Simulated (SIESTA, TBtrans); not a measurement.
# Green-function transport: 5 atomic layers of AlAs(001), As-terminated, between Pd(100) leads (relaxed at zero bias, lead layers held), part 2 of 3

Which level of theory is enough for the transmission of 5 atomic layers of AlAs(001), As-terminated, between Pd(100) leads (relaxed at zero bias, lead layers held)? The current runs along the third cell vector; the first and last atoms are layers of the leads.

SIESTA 5.4.2 and TBtrans 5.4.2; PBE, numerical atomic orbitals (DZP), PseudoDojo norm-conserving files converted to PSML; other levels are named step by step (the session's first sound run).

So far. Step 2 (Relaxing the channel): The path lists 4 of the run's 5 geometries; the energy of the last one is missing from the table. From the first geometry to the last the energy changes by -0.289 eV.

In doubt: a PseudoDojo file used here is known to give poor structures and forces, which bears on pressures, cells, forces and phonons.

## Step 3: The electrode

This step: PBE, numerical atomic orbitals (DZP), PseudoDojo norm-conserving files converted to PSML; periodic bulk run (SIESTA 5.4.2).

System of this step: principal layer of the lead. The cell holds 8 atoms: 8 Pd. Cell: a = 3.940 Å, b = 3.940 Å, c = 7.880 Å, α = 90.0°, β = 90.0°, γ = 90.0°. The structure's axis is c.

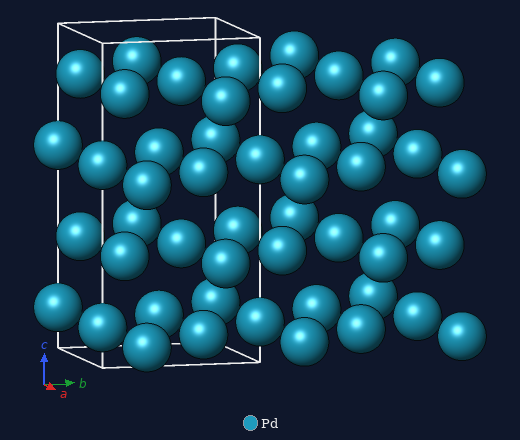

The cell of this step (palladium blue). 2×2×1 cells are drawn. Some periodic images of atoms are drawn too.

The half-infinite leads enter through self-energies, which come from the Hamiltonian of one bulk principal layer. This run also gives the lead's Fermi level, to which the junction is matched.

Contents of ELEC.fdf:

```
SystemLabel ELEC
NumberOfAtoms 8
NumberOfSpecies 3
%block ChemicalSpeciesLabel
  1 46 Pd
  2 33 As
  3 13 Al
%endblock ChemicalSpeciesLabel
LatticeConstant 1.0 Ang
%block LatticeVectors
  3.940000 0.000000 0.000000
  0.000000 3.940000 0.000000
  0.000000 0.000000 7.880000
%endblock LatticeVectors
AtomicCoordinatesFormat Ang
%block AtomicCoordinatesAndAtomicSpecies
  0.000000 0.000000 0.985000 1
  1.970000 1.970000 0.985000 1
  1.970000 0.000000 2.955000 1
  0.000000 1.970000 2.955000 1
  0.000000 0.000000 4.925000 1
  1.970000 1.970000 4.925000 1
  1.970000 0.000000 6.895000 1
  0.000000 1.970000 6.895000 1
%endblock AtomicCoordinatesAndAtomicSpecies
XC.Functional GGA
XC.Authors PBE
PAO.BasisSize DZP
PAO.EnergyShift 0.01 Ry
PAO.SplitNorm 0.15
Mesh.Cutoff 300 Ry
ElectronicTemperature 300 K
Spin non-polarized
MaxSCFIterations 200
SCF.MustConverge true
SCF.DM.Tolerance 0.0001
SCF.H.Tolerance 0.001 eV
SCF.Mixer.Method Pulay
SCF.Mixer.Weight 0.05
SCF.Mixer.History 10
WriteMullikenPop 1
%block kgrid.MonkhorstPack
  8 0 0 0.0
  0 8 0 0.0
  0 0 12 0.0
%endblock kgrid.MonkhorstPack
Diag.ParallelOverK true
TS.HS.Save true
TS.DE.Save true
```

On the command line:

```console
> OMP_NUM_THREADS=1 mpirun -n 4 siesta ELEC.fdf > periodic.lead.out
```

Log:

```text
[set-up: chosen lines alone; mixer, timer, moment and ruler lines and repeats of a warning are left out throughout]
                           *  WELCOME TO SIESTA  *
reinit: Reading from file ELEC.fdf
reinit: System Label: ELEC
Semicore shell(s) with  8 electrons included in the valence for Pd
Semicore shell(s) with 10 electrons included in the valence for As
%block PAO.Basis                 # Define Basis set
# WARNING: This information might be incomplete!
Pd                    5                    # Species label, number of l-shells
 n=4   0   1                         # n, l, Nzeta
   2.568
   1.000
 n=5   0   2                         # n, l, Nzeta
   7.504      5.540
   1.000      1.000
 n=4   1   1                         # n, l, Nzeta
   2.914
   1.000
 n=5   1   1                         # n, l, Nzeta
   7.504
   1.000
 n=4   2   2                         # n, l, Nzeta
   4.908      3.224
   1.000      1.000
As                    4                    # Species label, number of l-shells
 n=4   0   2                         # n, l, Nzeta
   4.878      3.442
   1.000      1.000
 n=4   1   2                         # n, l, Nzeta
   6.330      4.543
   1.000      1.000
 n=3   2   1                         # n, l, Nzeta
   2.547
   1.000
 n=4   2   1                         # n, l, Nzeta
   6.330
   1.000
Al                    2                    # Species label, number of l-shells
 n=3   0   2                         # n, l, Nzeta
   6.130      4.449
   1.000      1.000
 n=3   1   2 P   1                   # n, l, Nzeta, Polarization, NzetaPol
   7.969      5.883
   1.000      1.000
%endblock PAO.Basis
siesta: System type = bulk
initatomlists: Number of atoms, orbitals, and projectors:      8   152   144
redata: Spin configuration                          = none
redata: Mesh Cutoff                                 =   300.0000 Ry
redata: Max. number of SCF Iter                     =      200
Total number of electrons:   144.000000
siesta: k-grid: Number of k-points = 424
Attempting to read DM from file... Failed...
InitMesh: MESH = 48 x 48 x 90 = 207360
InitMesh: Mesh cutoff (required, used) =   300.000   360.524 Ry
[...]
iscf     Eharris(eV)        E_KS(eV)     FreeEng(eV)     dDmax    Ef(eV) dHmax(eV)
   scf:    1   -29450.066745   -29485.292289   -29485.331885  0.466571 -4.824968  2.659064
   scf:    2   -29486.029108   -29485.668582   -29485.708199  0.018758 -4.911695  2.321378
   scf:    3   -29487.309479   -29486.851105   -29486.894308  0.125806 -5.512921  0.027051
   scf:    4   -29486.844147   -29486.848242   -29486.892102  0.005801 -5.543916  0.088212
   scf:    5   -29486.850481   -29486.850116   -29486.894755  0.006351 -5.534620  0.002425
   scf:    6   -29486.848281   -29486.849373   -29486.894194  0.002843 -5.549142  0.050518
   scf:    7   -29486.850560   -29486.850156   -29486.894755  0.002949 -5.534422  0.003205
   scf:    8   -29486.850127   -29486.850142   -29486.894756  0.000171 -5.535401  0.000379
mix: Pulay -- inversion failed, > SVD [rank/size] 4 / 7
   scf:    9   -29486.850152   -29486.850147   -29486.894757  0.000037 -5.535517  0.000171
SCF Convergence by DM+H criterion
max |DM_out - DM_in|         :     0.0000367670
max |H_out - H_in|      (eV) :     0.0001705809
SCF cycle converged after 9 iterations
[...]
siesta: E_KS(eV) =           -29486.8501
[...]
Max    0.006461    constrained
[...]
siesta: Final energy (eV):
siesta:  Band Struct. =   -4726.571936
siesta:       Kinetic =    9874.526635
siesta:       Hartree =    5747.681278
siesta:         Edftu =       0.000000
siesta:       Eso     =       0.000000
siesta:    Ext. field =       0.000000
siesta:         Exch. =   -4340.853594
siesta:         Corr. =    -261.008606
siesta:     Bulk bias =       0.000000
siesta:   Exch.-corr. =   -4601.862201
siesta:  Ion-electron =  -22291.705460
siesta:       Ion-ion =  -18215.490399
siesta:       Ekinion =       0.000000
siesta: D3 dispersion =       0.000000
siesta:         Total =  -29486.850147
siesta:         Fermi =      -5.535517
[...]
WARNING: BASIS_ENTHALPY and BASIS_HARRIS_ENTHALPY files are deprecated. They will be removed in future releases.
[...]
Mulliken Atomic Populations:
Atom #   charge [q] valence [e]  Species
     1     0.000000   18.000000  Pd
     2     0.000000   18.000000  Pd
     3     0.000000   18.000000  Pd
     4     0.000000   18.000000  Pd
     5    -0.000000   18.000000  Pd
     6    -0.000000   18.000000  Pd
     7    -0.000000   18.000000  Pd
     8    -0.000000   18.000000  Pd
--------------------
 Total    -0.000000
[...]
Job completed
Job completed
```

It took 32 s on 4 MPI ranks of Arm Neoverse V1, shared host; peak memory 0.89 GiB.

Numbers from this step:

```
free energy                                    : -29486.8948 eV
Fermi energy                                   : -5.536 eV
orbitals                                       : 152
largest coupling past the next principal layer : 0 eV
```

SIESTA lists orbital radii in bohr. The longest on the lead's atoms, 7.50 bohr, is 3.97 Å, so two such orbitals overlap up to 7.94 Å; the nearest atoms of layers two apart are 10.05 Å apart. The projectors of the pseudopotentials let the Hamiltonian reach a little farther than the overlap.

The open system couples each principal layer to its neighbours alone. The stored Hamiltonian has no element past the next layer.

## Step 4: Self-consistent junction, 0 V, case PBE, DZP, periodic

This step: PBE, numerical atomic orbitals (DZP), PseudoDojo norm-conserving files converted to PSML; periodic run of the junction (SIESTA 5.4.2).

System of this step: 5 atomic layers of AlAs(001), As-terminated, between Pd(100) leads as built, then relaxed. The cell holds 31 atoms: 26 Pd, 3 As and 2 Al. Cell: a = 3.940 Å, b = 3.940 Å, c = 33.087 Å, α = 90.0°, β = 90.0°, γ = 90.0°. Regions: left electrode layer, 8 atoms (8 Pd); scattering region, 15 atoms (10 Pd, 3 As and 2 Al); right electrode layer, 8 atoms (8 Pd). The structure's axis is c.

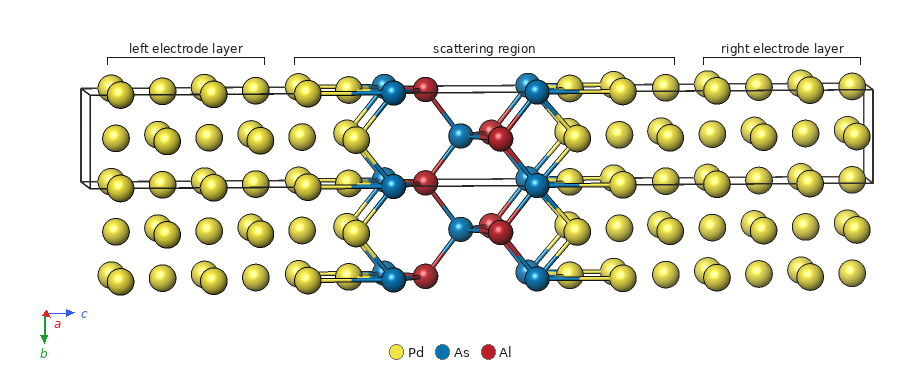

The cell of this step (palladium yellow, arsenic blue, aluminium red). 1×2×1 cells are drawn. Some periodic images of atoms are drawn too.

The junction runs as a periodic cell, and its Hamiltonian is saved for the transmission.

Contents of DEV.fdf:

```
SystemLabel DEV
NumberOfAtoms 31
NumberOfSpecies 3
%block ChemicalSpeciesLabel
  1 46 Pd
  2 33 As
  3 13 Al
%endblock ChemicalSpeciesLabel
LatticeConstant 1.0 Ang
%block LatticeVectors
  3.940000 0.000000 0.000000
  0.000000 3.940000 0.000000
  0.000000 0.000000 33.086943
%endblock LatticeVectors
AtomicCoordinatesFormat Ang
%block AtomicCoordinatesAndAtomicSpecies
  0.000000 0.000000 0.985000 1
  1.970000 1.970000 0.985000 1
  1.970000 0.000000 2.955000 1
  0.000000 1.970000 2.955000 1
  0.000000 0.000000 4.925000 1
  1.970000 1.970000 4.925000 1
  1.970000 0.000000 6.895000 1
  0.000000 1.970000 6.895000 1
  0.000000 0.000000 8.902348 1
  1.970000 1.970000 8.851218 1
  1.970000 0.000000 10.829542 1
  -0.000000 1.970000 10.944973 1
  0.000000 0.000000 12.523961 2
  1.970000 0.000000 14.070495 3
  1.970000 1.970000 15.559562 2
  0.000000 1.970000 17.047700 3
  0.000000 -0.000000 18.592091 2
  1.970000 0.000000 20.172213 1
  0.000000 1.970000 20.288479 1
  0.000000 0.000000 22.215865 1
  1.970000 1.970000 22.264935 1
  1.970000 -0.000000 24.226843 1
  -0.000000 1.970000 24.214857 1
  0.000000 0.000000 26.191943 1
  1.970000 1.970000 26.191943 1
  1.970000 0.000000 28.161943 1
  0.000000 1.970000 28.161943 1
  0.000000 0.000000 30.131943 1
  1.970000 1.970000 30.131943 1
  1.970000 0.000000 32.101943 1
  0.000000 1.970000 32.101943 1
%endblock AtomicCoordinatesAndAtomicSpecies
XC.Functional GGA
XC.Authors PBE
PAO.BasisSize DZP
PAO.EnergyShift 0.01 Ry
PAO.SplitNorm 0.15
Mesh.Cutoff 300 Ry
ElectronicTemperature 300 K
Spin non-polarized
MaxSCFIterations 200
SCF.MustConverge true
SCF.DM.Tolerance 0.0001
SCF.H.Tolerance 0.001 eV
SCF.Mixer.Method Pulay
SCF.Mixer.Weight 0.05
SCF.Mixer.History 10
WriteMullikenPop 1
%block kgrid.MonkhorstPack
  8 0 0 0.0
  0 8 0 0.0
  0 0 2 0.0
%endblock kgrid.MonkhorstPack
%block TS.Elecs
  Left
  Right
%endblock TS.Elecs
%block TS.Elec.Left
  HS ELEC.TSHS
  DM-init bulk
  chemical-potential Left
  semi-inf-direction -A3
  electrode-position 1
  bulk true
  Eta 0.0001 eV
  Out-of-core true
  tbt.Out-of-core false
%endblock TS.Elec.Left
%block TS.Elec.Right
  HS ELEC.TSHS
  DM-init bulk
  chemical-potential Right
  semi-inf-direction +A3
  electrode-position end -1
  bulk true
  Eta 0.0001 eV
  Out-of-core true
  tbt.Out-of-core false
%endblock TS.Elec.Right
%block TS.ChemPots
  Left
  Right
%endblock TS.ChemPots
%block TS.ChemPot.Left
  mu V/2
  contour.eq
    begin
      C-Left
      T-Left
    end
%endblock TS.ChemPot.Left
%block TS.Contour.C-Left
  part circle
  from -110.0 eV + V/2 to -10 kT + V/2
  points 40
  method g-legendre
%endblock TS.Contour.C-Left
%block TS.Contour.T-Left
  part tail
  from prev to inf
  points 10
  method g-fermi
%endblock TS.Contour.T-Left
%block TS.ChemPot.Right
  mu -V/2
  contour.eq
    begin
      C-Right
      T-Right
    end
%endblock TS.ChemPot.Right
%block TS.Contour.C-Right
  part circle
  from -110.0 eV - V/2 to -10 kT - V/2
  points 40
  method g-legendre
%endblock TS.Contour.C-Right
%block TS.Contour.T-Right
  part tail
  from prev to inf
  points 10
  method g-fermi
%endblock TS.Contour.T-Right
TS.Elecs.Neglect.Principal true
TS.Contours.Eq.Pole 2.5 eV
%block TS.Contours.nEq
  neq
%endblock TS.Contours.nEq
%block TS.Contour.nEq.neq
  part line
  from -|V|/2 - 5 kT to |V|/2 + 5 kT
  delta 0.02 eV
  method mid-rule
%endblock TS.Contour.nEq.neq
Diag.ParallelOverK true
SaveElectrostaticPotential true
DM.UseSaveDM true
SolutionMethod diagon
TS.HS.Save true
```

On the command line:

```console
> OMP_NUM_THREADS=1 mpirun -n 4 siesta DEV.fdf > periodic.scf0.out
```

Log:

```text
[set-up: chosen lines alone; mixer, timer, moment and ruler lines and repeats of a warning are left out throughout]
                           *  WELCOME TO SIESTA  *
reinit: Reading from file DEV.fdf
reinit: System Label: DEV
Semicore shell(s) with  8 electrons included in the valence for Pd
Semicore shell(s) with 10 electrons included in the valence for As
# WARNING: This information might be incomplete!
siesta: System type = bulk
initatomlists: Number of atoms, orbitals, and projectors:     31   574   558
redata: Spin configuration                          = none
redata: Mesh Cutoff                                 =   300.0000 Ry
redata: Max. number of SCF Iter                     =      200
Total number of electrons:   519.000000
siesta: k-grid: Number of k-points = 77
Attempting to read DM from file... Failed...
InitMesh: MESH = 48 x 48 x 360 = 829440
InitMesh: Mesh cutoff (required, used) =   300.000   327.185 Ry
[...]
iscf     Eharris(eV)        E_KS(eV)     FreeEng(eV)     dDmax    Ef(eV) dHmax(eV)
   scf:    1  -104284.912609  -104539.625947  -104539.747400  1.253719 -4.789126 55.061550
   scf:    2   -90277.424938  -100144.670186  -100144.740401  0.626149 -3.590572466.194638
   scf:    3  -103010.436334  -104435.047545  -104435.145971  0.550909 -4.543943 73.835023
   scf:    4  -104565.264949  -104607.141207  -104607.261122  0.177981 -4.721575 14.518860
   scf:    5  -104604.256183  -104607.455247  -104607.575427  0.014969 -4.727560 13.815823
   scf:    6  -104525.267399  -104587.851723  -104587.979150  0.082984 -4.807314 29.103494
   scf:    7  -104608.327771  -104612.386478  -104612.509385  0.055179 -4.791393  3.518424
   scf:    8  -104604.184783  -104610.807968  -104610.936147  0.055764 -4.904012  9.790713
   scf:    9  -104595.108713  -104604.316327  -104604.446872  0.048920 -5.000900 18.931321
   scf:   10  -104591.318405  -104598.518418  -104598.650213  0.042236 -5.104938 24.248152
   scf:   11  -104620.017923  -104612.175009  -104612.306317  0.032356 -5.124064  9.413424
   scf:   12  -104615.147935  -104614.836521  -104614.966596  0.013631 -5.136591  0.859403
   scf:   13  -104614.843345  -104614.850331  -104614.980364  0.001696 -5.140564  0.330554
   scf:   14  -104614.840747  -104614.849971  -104614.980208  0.001922 -5.143085  0.675857
   scf:   15  -104614.858977  -104614.854933  -104614.985608  0.002329 -5.145182  0.517132
   scf:   16  -104614.857132  -104614.857902  -104614.989274  0.002949 -5.146218  0.215438
   scf:   17  -104614.856577  -104614.857925  -104614.989742  0.001801 -5.147331  0.210410
   scf:   18  -104614.858961  -104614.858610  -104614.990776  0.001202 -5.147573  0.127068
   scf:   19  -104614.857482  -104614.858620  -104614.991024  0.000710 -5.148613  0.120664
   scf:   20  -104614.858768  -104614.858764  -104614.991233  0.000294 -5.149353  0.061666
   scf:   21  -104614.858790  -104614.858802  -104614.991300  0.000157 -5.149529  0.038513
   scf:   22  -104614.858792  -104614.858798  -104614.991331  0.000189 -5.149728  0.032863
   scf:   23  -104614.858668  -104614.858744  -104614.991414  0.000781 -5.149824  0.013880
   scf:   24  -104614.858715  -104614.858732  -104614.991429  0.000300 -5.149638  0.010023
   scf:   25  -104614.858716  -104614.858725  -104614.991431  0.000062 -5.149575  0.009652
   scf:   26  -104614.858721  -104614.858724  -104614.991434  0.000112 -5.149518  0.007290
   scf:   27  -104614.858727  -104614.858726  -104614.991436  0.000076 -5.149345  0.005615
   scf:   28  -104614.858722  -104614.858724  -104614.991437  0.000038 -5.149393  0.004008
   scf:   29  -104614.858709  -104614.858717  -104614.991437  0.000031 -5.149458  0.002107
   scf:   30  -104614.858719  -104614.858718  -104614.991437  0.000027 -5.149458  0.001487
   scf:   31  -104614.858711  -104614.858714  -104614.991438  0.000018 -5.149481  0.000866
SCF Convergence by DM+H criterion
max |DM_out - DM_in|         :     0.0000178649
max |H_out - H_in|      (eV) :     0.0008656948
SCF cycle converged after 31 iterations
[...]
siesta: E_KS(eV) =          -104614.8587
[...]
Max    0.071862    constrained
[...]
siesta: Final energy (eV):
siesta:  Band Struct. =  -16639.774958
siesta:       Kinetic =   38381.536835
siesta:       Hartree =   95106.800158
siesta:         Edftu =       0.000000
siesta:       Eso     =       0.000000
siesta:    Ext. field =       0.000000
siesta:         Exch. =  -16002.347714
siesta:         Corr. =    -955.194040
siesta:     Bulk bias =       0.000000
siesta:   Exch.-corr. =  -16957.541754
siesta:  Ion-electron = -231496.949890
siesta:       Ion-ion =   10351.295936
siesta:       Ekinion =       0.000000
siesta: D3 dispersion =       0.000000
siesta:         Total = -104614.858714
siesta:         Fermi =      -5.149481
siesta: Atomic forces (eV/Ang):
siesta:      1    0.000000   -0.000000    0.013993
siesta:      2   -0.000000   -0.000000    0.015479
siesta:      3   -0.000000    0.000000   -0.000538
siesta:      4    0.000000   -0.000000    0.007056
siesta:      5   -0.000000    0.000000   -0.061621
siesta:      6   -0.000000   -0.000000    0.029570
siesta:      7   -0.000000   -0.000000    0.071862
siesta:      8   -0.000000   -0.000000   -0.025791
siesta:      9    0.000000    0.000000    0.012460
siesta:     10   -0.000000   -0.000000    0.050753
siesta:     11   -0.000000    0.000000   -0.014697
siesta:     12   -0.000000   -0.000000    0.037863
siesta:     13    0.000000    0.000000    0.044896
siesta:     14   -0.000000   -0.000000   -0.061955
siesta:     15   -0.000000   -0.000000   -0.007515
siesta:     16    0.000000   -0.000000    0.064542
siesta:     17    0.000000   -0.000000   -0.036218
siesta:     18   -0.000000    0.000000   -0.041333
siesta:     19    0.000000    0.000000    0.016042
siesta:     20   -0.000000    0.000000   -0.019716
siesta:     21   -0.000000   -0.000000   -0.056255
siesta:     22   -0.000000   -0.000000   -0.012767
siesta:     23    0.000000   -0.000000   -0.006277
siesta:     24    0.000000   -0.000000    0.058680
siesta:     25   -0.000000    0.000000   -0.031744
siesta:     26   -0.000000    0.000000   -0.015058
siesta:     27   -0.000000   -0.000000   -0.005936
siesta:     28    0.000000   -0.000000   -0.002427
siesta:     29   -0.000000   -0.000000   -0.004149
siesta:     30   -0.000000   -0.000000   -0.012441
siesta:     31    0.000000   -0.000000   -0.001121
siesta: ----------------------------------------
siesta:    Tot   -0.000000   -0.000000    0.005637
[...]
WARNING: BASIS_ENTHALPY and BASIS_HARRIS_ENTHALPY files are deprecated. They will be removed in future releases.
[...]
Mulliken Atomic Populations:
Atom #   charge [q] valence [e]  Species
     1     0.000012   17.999988  Pd
     2    -0.001379   18.001379  Pd
     3     0.000420   17.999580  Pd
     4     0.002180   17.997820  Pd
     5     0.000846   17.999154  Pd
     6     0.000569   17.999431  Pd
     7     0.001354   17.998646  Pd
     8     0.007169   17.992831  Pd
     9    -0.099621   18.099621  Pd
    10    -0.001372   18.001372  Pd
    11     0.036877   17.963123  Pd
    12    -0.063483   18.063483  Pd
    13     0.332356   14.667644  As
    14    -0.559120    3.559120  Al
    15     0.685904   14.314096  As
    16    -0.560250    3.560250  Al
    17     0.332914   14.667086  As
    18    -0.062442   18.062442  Pd
    19     0.036755   17.963245  Pd
    20    -0.099840   18.099840  Pd
    21    -0.002233   18.002233  Pd
    22     0.008039   17.991961  Pd
    23     0.002505   17.997495  Pd
    24    -0.000618   18.000618  Pd
    25    -0.000690   18.000690  Pd
    26     0.002623   17.997377  Pd
    27     0.001694   17.998306  Pd
    28    -0.000449   18.000449  Pd
    29    -0.001796   18.001796  Pd
    30     0.000500   17.999500  Pd
    31     0.000576   17.999424  Pd
--------------------
 Total     0.000000
[...]
Job completed
Job completed
```

The job ended after 9.3 min (4 MPI ranks; peak memory 1.6 GiB).

Numbers from this step:

- free energy: -104614.9914 eV
- Fermi energy: -5.149 eV
- orbitals: 574
- lead step: 0.01309 eV

This run is periodic; the leads' self-energies come in only at the next step. Counted from each run's Fermi level, the end layer's on-site energies lie 0.013 eV from those of the bulk electrode, a small step on average.

[end of part 2 of 3]

[Logs are printed without paths, hosts, clocks, repeated set-up lines and the standing remarks that a program may print on its own settings, such as how far it seeks lower states.]

[Hosts, paths, dates, database ids (printed as entryN), source tags and the programs' standing remarks are cut or masked in the printed files.]

[The hand estimate by Mott's formula is printed only where it lies within 25 % of the full integral.]
